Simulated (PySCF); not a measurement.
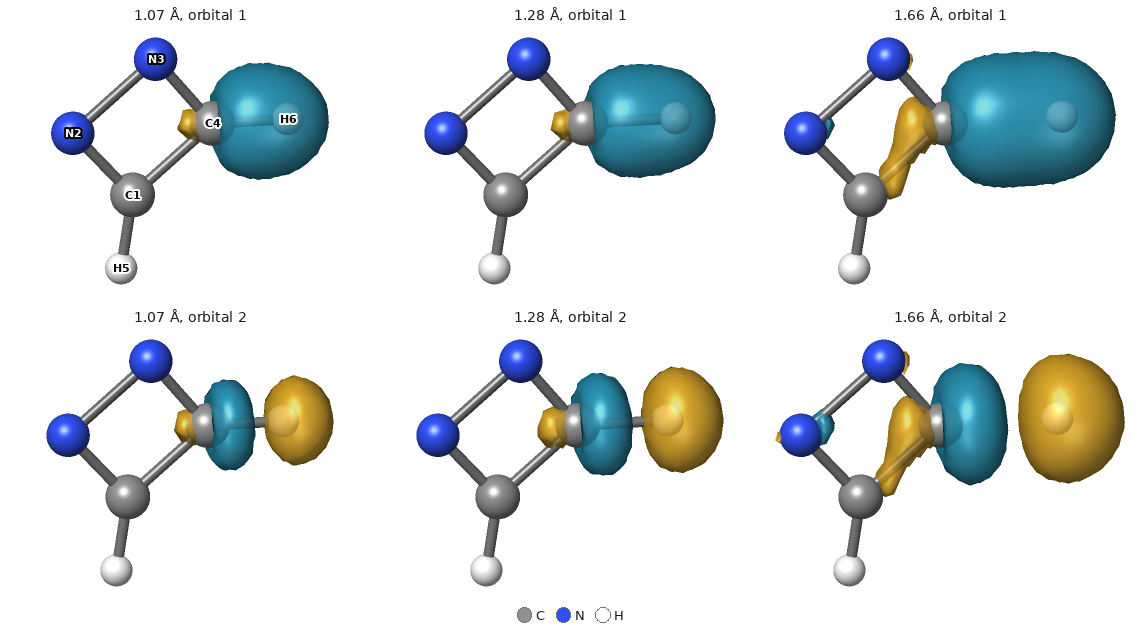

Figure. C₂H₂N₂, SMILES `C1=NN=C1`. Rigid stretch of the C4–H6 bond. The two CASSCF(2,2) natural orbitals nearest half filling (orbital 1 the more occupied).

Method: 6-311+G** basis; geometry: GFN2-xTB; program: PySCF. No frequency check shows the geometry to be a minimum.

The calculation's input:

```python
import numpy as np
from pyscf import gto, scf, mcscf

mol = gto.M(atom='''
C      0.75141     0.58826     0.00000
N      0.77774    -0.68840     0.00000
N     -0.77774    -0.68840     0.00000
C     -0.75141     0.58826     0.00000
H      1.56746     1.28925     0.00000
H     -1.56746     1.28925     0.00000
''', basis='6-311+g**', charge=0, spin=0, verbose=4)
# stretch the bond between atoms 4 and 6, from long to short, fragments rigid
a, b, move = 3, 5, [5]
xyz = mol.atom_coords(unit='Angstrom')
u = xyz[b] - xyz[a]
r0 = np.linalg.norm(u)
rows, last, dm_u = [], None, None
for r in [3.0, 2.35, 1.93, 1.66, 1.44, 1.28, 1.18, 1.07, 0.98]:
    new = xyz.copy()
    new[move] += u / r0 * (r - r0)
    m = mol.set_geom_(new, unit='Angstrom', inplace=False)
    rhf = scf.RHF(m).density_fit(auxbasis='def2-universal-jkfit').run()
    uhf = scf.UHF(m).density_fit(auxbasis='def2-universal-jkfit').newton()
    if dm_u is None:
        c = rhf.mo_coeff
        h = m.nelectron // 2 - 1
        ca, cb = c.copy(), c.copy()
        ca[:, h], cb[:, h] = (c[:, h] + c[:, h + 1]) / 2**.5, (c[:, h] - c[:, h + 1]) / 2**.5
        dm_u = np.array([x[:, :h + 1] @ x[:, :h + 1].T for x in (ca, cb)])
    uhf.kernel(dm0=dm_u)
    for _ in range(3):
        c, _, stable, _ = uhf.stability(return_status=True)
        if stable:
            break
        uhf.kernel(c, uhf.mo_occ)
    dm_u = uhf.make_rdm1()
    mc = mcscf.CASSCF(rhf, 2, 2)
    mc.natorb = True
    mc.fix_spin_(ss=0)
    guess = mcscf.addons.make_natural_orbitals(uhf)[1] if last is None else mcscf.project_init_guess(mc, last.mo_coeff, last.mol)
    mc.kernel(guess)
    last = mc
    act = slice(mc.ncore, mc.ncore + mc.ncas)
    print('r %.3f  RHF %.6f  UHF %.6f  <S^2> %.3f  CASSCF %.6f  occupations' % (r, rhf.e_tot, uhf.e_tot, uhf.spin_square()[0], mc.e_tot), mc.mo_occ[act].round(4))
    rows.append((new, rhf.e_tot, uhf.e_tot, uhf.spin_square()[0], mc.e_tot, mc.mo_occ[act], mc.mo_coeff[:, act], dm_u[0] - dm_u[1], rhf.converged and uhf.converged and mc.converged))
    np.savez('result.npz', **{k: [row[i] for row in rows] for i, k in enumerate('xyz rhf uhf s2 cas occ c spin ok'.split())})
```

Command:

```sh
OMP_NUM_THREADS=1 python input.py
```

The run took 5.2 min on 1 thread of Arm Neoverse V1 (shared host), peak memory 0.34 GiB.

Q: How do the occupations change along the stretch?

A: 1.07 Å: 1.98 and 0.02; 1.28 Å: 1.97 and 0.03; 1.66 Å: 1.91 and 0.09. At the longest distance computed (3.00 Å) they are 1.27 and 0.73, and the effective number of unpaired electrons is 1.7.

UHF's ⟨S²⟩ passes 1 along the scan (up to 1.99), so it also polarises electrons outside the stretched bond; its energy lowering isn't due to that bond alone.

UHF already breaks spin symmetry near equilibrium here (⟨S²⟩ = 0.96 at 1.07 Å), for reasons apart from this bond.

Q: How much energy does the stretch cost?

A: By CASSCF, 4.4 eV from the lowest point of the scan (1.07 Å) to 3.00 Å; RHF gives 7.5 eV from its own lowest point. The fragments aren't relaxed and dynamic correlation is missing, so this isn't a bond dissociation energy.
